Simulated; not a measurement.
## Electronic structure of C3H16AlNSi2 in real space

The calculation's input:

```
crystal:
  periodic: [false, false, false]
  atoms:
    - {symbol: Al, position_ang: [-0.046723, -0.946062, 0.253167]}
    - {symbol: C, position_ang: [1.693972, -1.483555, 1.030961]}
    - {symbol: C, position_ang: [-0.504384, -1.688469, -1.524474]}
    - {symbol: C, position_ang: [-1.586334, -0.825265, 1.492374]}
    - {symbol: H, position_ang: [1.456326, 1.019285, 0.226578]}
    - {symbol: N, position_ang: [0.502782, 1.083811, -0.130521]}
    - {symbol: Si, position_ang: [0.560478, 1.433524, -1.877088]}
    - {symbol: Si, position_ang: [-0.420557, 2.220688, 0.884880]}
    - {symbol: H, position_ang: [2.529154, -1.378915, 0.327427]}
    - {symbol: H, position_ang: [1.953060, -0.918519, 1.934865]}
    - {symbol: H, position_ang: [1.679896, -2.538168, 1.327976]}
    - {symbol: H, position_ang: [0.317085, -1.728379, -2.245952]}
    - {symbol: H, position_ang: [-1.355499, -1.202840, -2.012699]}
    - {symbol: H, position_ang: [-0.809842, -2.729268, -1.355198]}
    - {symbol: H, position_ang: [-2.462764, -0.316908, 1.077595]}
    - {symbol: H, position_ang: [-1.904545, -1.856965, 1.691208]}
    - {symbol: H, position_ang: [-1.373253, -0.381317, 2.469313]}
    - {symbol: H, position_ang: [1.494294, 0.485616, -2.518291]}
    - {symbol: H, position_ang: [-0.818926, 1.329508, -2.394955]}
    - {symbol: H, position_ang: [1.055560, 2.822979, -2.067127]}
    - {symbol: H, position_ang: [0.095643, 3.595299, 0.648790]}
    - {symbol: H, position_ang: [-1.832907, 2.147423, 0.458589]}
    - {symbol: H, position_ang: [-0.222519, 1.856597, 2.302581]}
basis:
  gaussian: {orbitals: def2-TZVPP}
hamiltonian: {xc: pbe0, dispersion: d4}
output: {orbitals: {seedname: orbitals}}
```

Run with:

```sh
dft run in.yaml --threads 4 --pin off --events-out ev --progress --plain --max-ram 63488MiB --backend cuda --devices 0, --max-vram 37GiB
```

The reactant side of a reaction path; geometry: PBE0-D4/def2-TZVP.

All numbers below come from RKS PBE0-D4/def2-TZVPP.

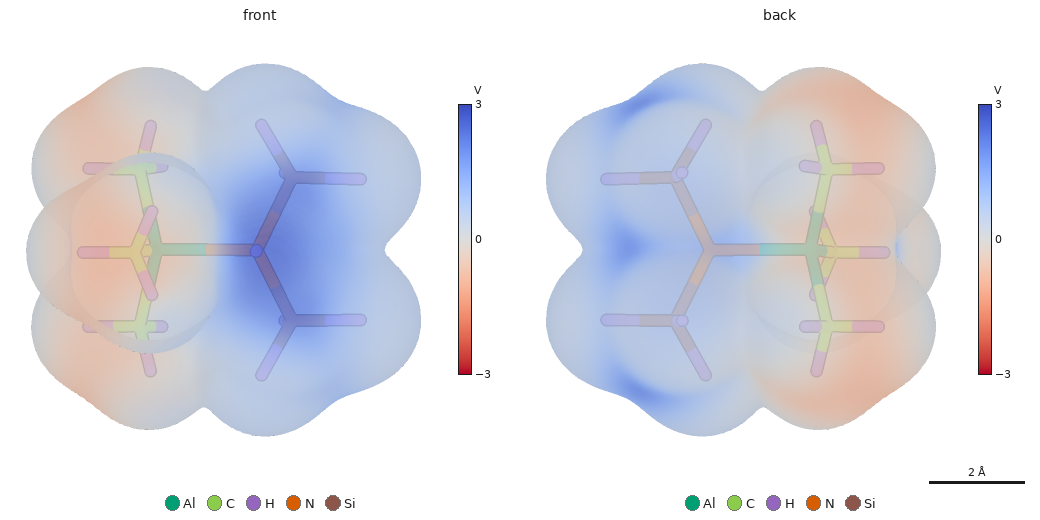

Figure 1. The electrostatic potential painted on the density surface at 0.002 e/bohr³, seen from the front and from behind; red is negative and blue positive.

Q: Which sites attract a positive test charge, and which a negative one?

A: A positive charge is drawn to the negative regions and a negative charge to the positive ones. The most negative region (about −0.8 V) lies over C2, C3 and C4, the most positive (about +2.4 V) over H5.

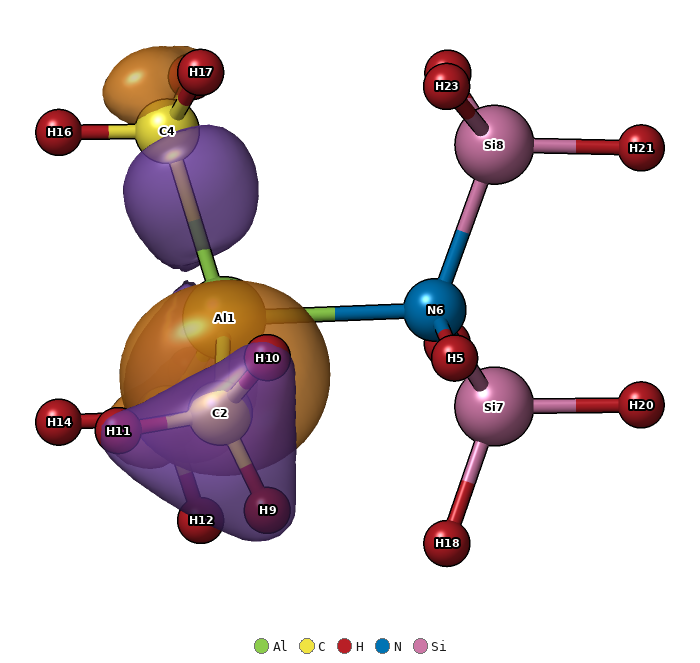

Figure 2. The HOMO−1 at ±0.15 Å⁻³ᐟ² (orange and purple are the two phases), seen at a tilt.

Q: What is the character of this orbital?

A: It lies mainly on C2 (about 40 %), Al1 (about 20 %), C3 (about 10 %) and C4 (about 10 %). Its energy is −6.97 eV.

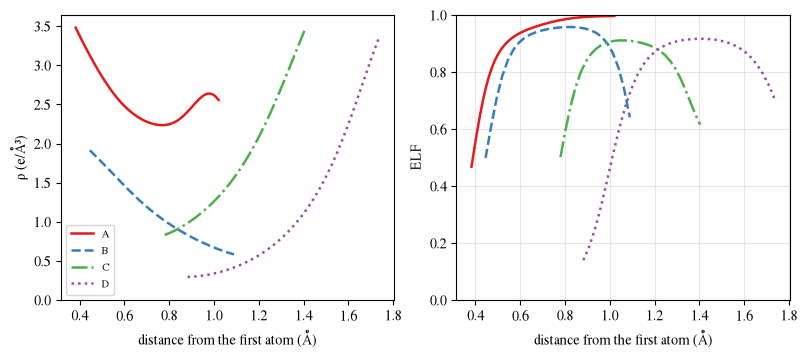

Figure 3. Electron density and ELF along straight lines between neighbouring atoms. The curves leave out the atomic cores.

Q: Which curve belongs to which contact (Al–N, C–Al, N–H and Si–N)? The first atom named is at distance zero.

A: Curve A: N–H (1.02 Å): ρ is about 2.8 e/Å³ halfway; the ELF climbs to about 1 towards the hydrogen, as it does in any bond to H (a covalent bond by its length). Curve B: C–Al (1.98 Å): ρ at the midpoint is about 0.68 e/Å³; the ELF peaks at about 0.95 between the atoms (a shared but strongly polarised pair). Curve C: Si–N (1.78 Å): the density is about 1 e/Å³ at the midpoint; the ELF peaks at about 0.90 between the atoms, as expected for a shared but strongly polarised pair. Curve D: Al–N (2.14 Å): the density is about 0.4 e/Å³ at the midpoint; the ELF peaks at about 0.90 in the valence shell of N, 0.7 Å from its nucleus, and is about 0.70 at the midpoint.

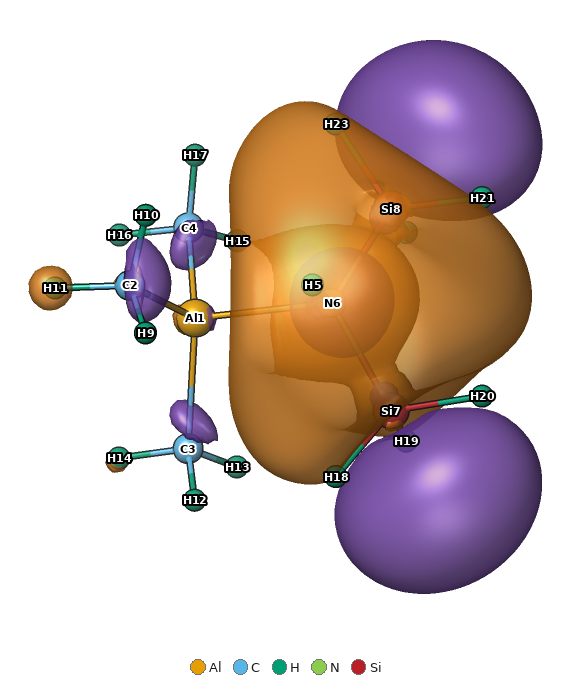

Figure 4. The LUMO at ±0.06 Å⁻³ᐟ² (orange and purple are the two phases), seen at a tilt.

Q: What is the character of this orbital?

A: It lies mainly on Si7 (about 25 %), Si8 (about 25 %), N6 (about 10 %) and H5 (about 5 %). Its energy is −0.77 eV.

Run time: the PBE0-D4/def2-TZVPP run behind this (23 atoms in its input) took 2.3 s of wall time on one NVIDIA H100 GPU, with 4 threads of AMD EPYC 7R13. The host and GPU were shared with other jobs. The program was a development build.
